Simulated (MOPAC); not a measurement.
# CH2BBrO3 (SMILES OB1OC(Br)O1): PM7-

What is the vertical ionisation energy of CH2BBrO3 at PM7-? 

The results are computed with MOPAC 23.2.5.

7 further runs of the same task are left out: 1 that didn't finish, 6 set aside as unsound or not needed.

## 1. The molecule

CH2BBrO3: 8 atoms, total charge 0, spin state singlet. As SMILES, `OB1OC(Br)O1`. Geometry: optimised at PM7-.

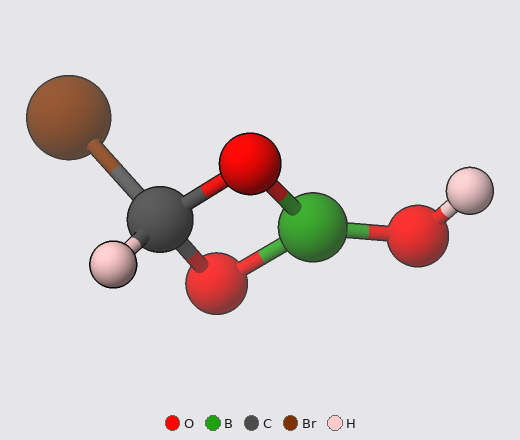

Viewed from a chosen angle; oxygen red, boron green, carbon dark grey, bromine brown, hydrogen pink.

## 2. The harmonic vibrations at PM7-

run.mop reads:

```
PM7- THERMO(200,600,200) FORCE AUX(PRECISION=6) T=10M THREADS=1
CH2BBrO3 frequencies
OB1OC(Br)O1
O -0.776147 1 -1.942889 1 -0.511944 1
B -0.262747 1 -0.715350 1 -0.269041 1
O 1.057377 1 -0.132282 1 -0.552116 1
C 0.533539 1 1.045115 1 0.040540 1
Br 1.464628 1 1.378481 1 1.732310 1
O -0.761701 1 0.545074 1 0.317919 1
H -1.680092 1 -2.137975 1 -0.240747 1
H 0.558279 1 1.936578 1 -0.600140 1
```

Command:

```bash
$ mopac run.mop
```

run.out (excerpt; [...] marks lines left out):

```text
MOPAC v23.2.5
PM7- CALCULATION RESULTS
[...]
           Empirical Formula: C H2 O3 B Br  =     8 atoms
      MOLECULAR POINT GROUP   :   C1
[...]
 DIPOLE           X         Y         Z       TOTAL
 POINT-CHG.    -0.768    -1.213     1.658     2.193
 HYBRID        -0.688    -0.229     0.001     0.725
 SUM           -1.456    -1.443     1.659     2.637
          GRADIENT NORM =   0.00494
[...]
          ZERO POINT ENERGY      24.319 KCAL/MOL
[...]
 FREQUENCY            85.66         B 2 -- C 4         +14.6% (351.1%)      0.1%
[...]
 FREQUENCY           215.55         O 3 -- O 6         +13.0% (161.3%)      0.0%
[...]
 FREQUENCY          1215.50         C 4 -- H 8         +21.1% ( 68.8%)      0.2%
[...]
 FREQUENCY          1509.24         O 1 -- B 2         +25.0% ( 83.6%)     98.3%
[...]
 FREQUENCY          2648.37         C 4 -- H 8         +96.3% (100.0%)     99.9%
[...]
 FREQUENCY          2724.91         O 1 -- H 7         +99.5% ( 99.8%)     98.3%
[...]
   TEMP. (K)   PARTITION FUNCTION   H.O.F.    ENTHALPY  HEAT CAPACITY ENTROPY
                                   KCAL/MOL   CAL/MOLE    CAL/K/MOL  CAL/K/MOL
 298.00  VIB.     0.1215D+02                  2058.3423    14.6579    11.8695
         ROT.     0.2776D+06                   888.2803     2.9808    27.8879
         INT.     0.3372D+07                  2946.6226    17.6387    39.7575
         TRA.     0.1825D+28                  1480.4672     4.9680    40.9783
         TOT.                     -178.870    4427.0897    22.6067    80.7358
 200.00  VIB.     0.4013D+01                   856.7210     9.7448     7.0451
         ROT.     0.1526D+06                   596.1613     2.9808    26.6993
[...]
           FORCE CONSTANT IN CARTESIAN COORDINATES (Millidynes/A)
    ATOM   CHEMICAL       X               Y               Z
   NUMBER   SYMBOL  FORCE CONSTANT  FORCE CONSTANT  FORCE CONSTANT
      1       O        6.354750        3.028126        0.276124
      2       B       10.856605        4.343812        1.011664
      3       O        4.099849        7.039763        0.769549
      4       C        8.183884        5.293969        4.822324
      5      Br        0.994299        0.237549        2.359461
      6       O        4.006243        7.000598        0.785943
      7       H        1.736274        2.799462        0.092254
      8       H        2.127437        0.652204        2.536639
[...]
 * JOB ENDED NORMALLY *
[...]
```

It took 0.12 s on 1 thread of Intel Xeon 6975P-C (Granite Rapids), shared host.

## 3. The doublet cation: a single-point energy at PM7-

job.mop reads:

```
DISP 1SCF CHARGE=1 PM7- AUX(PRECISION=9) THREADS=1
CH2BBrO3

O     -0.776147 +1    -1.942889 +1    -0.511944 +1
B     -0.262747 +1    -0.715350 +1    -0.269041 +1
O      1.057377 +1    -0.132282 +1    -0.552116 +1
C      0.533539 +1     1.045115 +1     0.040540 +1
Br     1.464628 +1     1.378481 +1     1.732310 +1
O     -0.761701 +1     0.545074 +1     0.317919 +1
H     -1.680092 +1    -2.137975 +1    -0.240747 +1
H      0.558279 +1     1.936578 +1    -0.600140 +1
```

Command:

```bash
$ mopac job.mop
```

job.out (excerpt; [...] marks lines left out):

```text
MOPAC v23.2.5
PM7- CALCULATION RESULTS
[...]
           Empirical Formula: C H2 O3 B Br  =     8 atoms
      MOLECULAR POINT GROUP   :   C1
[...]
     SCF FIELD WAS ACHIEVED
[...]
                              SUM =         50.53160 KCAL/MOL = FINAL HEAT OF FORMATION
          TOTAL ENERGY            =      -1307.29573 EV
          ELECTRONIC ENERGY       =      -3979.87714 EV
          CORE-CORE REPULSION     =       2672.58141 EV
          COSMO AREA              =        122.02 SQUARE ANGSTROMS
          COSMO VOLUME            =        108.93 CUBIC ANGSTROMS
          IONIZATION POTENTIAL    =         16.068154 EV
          ALPHA SOMO LUMO (EV)    =        -16.075 -6.018
          BETA  SOMO LUMO (EV)    =        -16.068 -9.436
          NO. OF ALPHA ELECTRONS  =         17
          NO. OF BETA  ELECTRONS  =         16
          MOLECULAR WEIGHT        =        152.7390         POINT GROUP:  C1
[...]
              NET ATOMIC CHARGES AND DIPOLE CONTRIBUTIONS
  ATOM NO.   TYPE          CHARGE      No. of ELECS.   s-Pop       p-Pop       d-Pop
    1          O          -0.456713        6.4567     1.75088     4.70584
    2          B           0.735211        2.2648     0.64976     1.61503
    3          O          -0.390735        6.3907     1.87755     4.51318
    4          C           0.291939        3.7081     1.16981     2.53825
    5         Br           0.654964        6.3450     1.94822     4.39224     0.00458
    6          O          -0.438928        6.4389     1.87658     4.56234
    7          H           0.384447        0.6156     0.61555
    8          H           0.219815        0.7802     0.78019
 DIPOLE           X         Y         Z       TOTAL
 POINT-CHG.    -0.276     1.895     1.093     2.205
 HYBRID        -0.375    -0.435     0.001     0.575
 SUM           -0.651     1.459     1.093     1.936
[...]
                    (S**2)  =    0.751602
[...]
 * JOB ENDED NORMALLY *
[...]
```

Run time: 0.04 s. Hardware: 1 thread of Intel Xeon 6975P-C (Granite Rapids), shared host.

## 4. Results

At PM7-:

| quantity | value |
| --- | --- |
| run 2, PM7-: heat of formation | -178.9 kcal/mol |
| run 2, PM7-: lowest harmonic wavenumber | 86 cm⁻¹ |
| run 2, PM7-: highest harmonic wavenumber | 2725 cm⁻¹ |
| run 2, PM7-: zero-point energy | 101.8 kJ/mol |
| doublet cation: total energy | -48.04223 Eh |
| doublet cation: HOMO energy (over α and β) | -16.07 eV |
| doublet cation: LUMO energy (over α and β) | -9.44 eV |
| doublet cation: heat of formation | 50.5 kcal/mol |
| doublet cation: ⟨S²⟩ | 0.752 |
| vertical ionisation energy (to the doublet cation) | 9.948 eV |

The vertical ionisation energy comes to 9.95 eV (960 kJ/mol). All 18 modes (run 2, PM7-) are real, so the shape is a minimum at this level.
